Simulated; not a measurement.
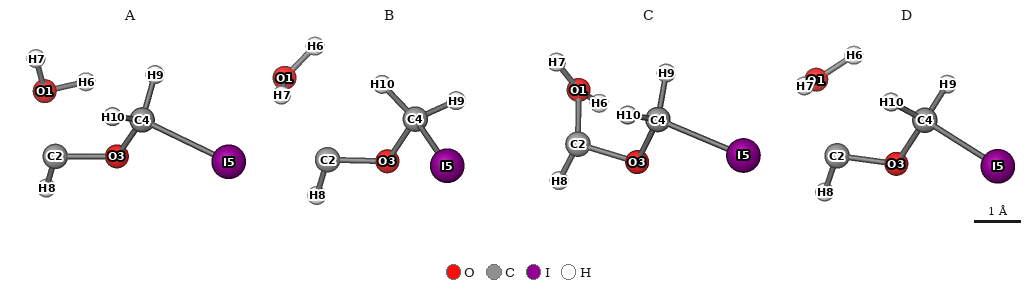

4 geometries from one relaxation of C2H5IO2, in shuffled order. The picture is a ball-and-stick view, seen from a free direction.

The run was meant to prepare an end point of a later path (hydrogen shift) calculation, from a guessed geometry; whether the relaxed structure still is that end point isn't judged here.

Method: RKS BLYP-D4/def2-SVP. Settings: no spin polarisation; force threshold 0.02 eV/Å; at most 50 steps.

Question: Order the frames from highest to lowest energy.

Answer: C, A, D, B. They are steps 0, 5, 12, 25, at +62.6 kcal/mol, +6.30 kcal/mol, +1.51 kcal/mol relative to the last. The atom that moves furthest after the best rigid fit is H6 (1.48 Å). By element the largest moves are H 1.48 Å, I 1.28 Å, O 0.93 Å, C 0.47 Å. Among the contacts that change: O1–C2 1.414 → 2.506 Å, C2–O3 1.430 → 1.322 Å, C4–H10 1.024 → 1.105 Å, C4–I5 2.130 → 2.204 Å. Bonds break: O1–C2 (1.41 → 2.51 Å). Bond angles that change, for instance: H6–O1–H7 156.5° → 101.6°, C2–O3–C4 108.8° → 116.3°, O3–C4–I5 103.8° → 110.7°. Among other motions, groups turn about O3–C4 by about 70°. Over 23 accepted moves (25 points after the start) the energy falls by 62.6 kcal/mol. Largest force component: 4.8 eV/Å at the start, 0.015 eV/Å at the end. The line search rejected the trial steps at points 7, 13 of the run, counted from 0.

The BLYP-D4/def2-SVP relaxation behind this (10 atoms in its input) took 58 s of wall time on 2 threads of Arm Neoverse V1, with a peak memory of 0.14 GiB. The command was `dft run input.yaml --threads 2 --pin off --max-ram 3072MiB --backend cpu --events-out ev --progress --plain --runs-dir out`. The host was shared with other jobs. The program was a development build.
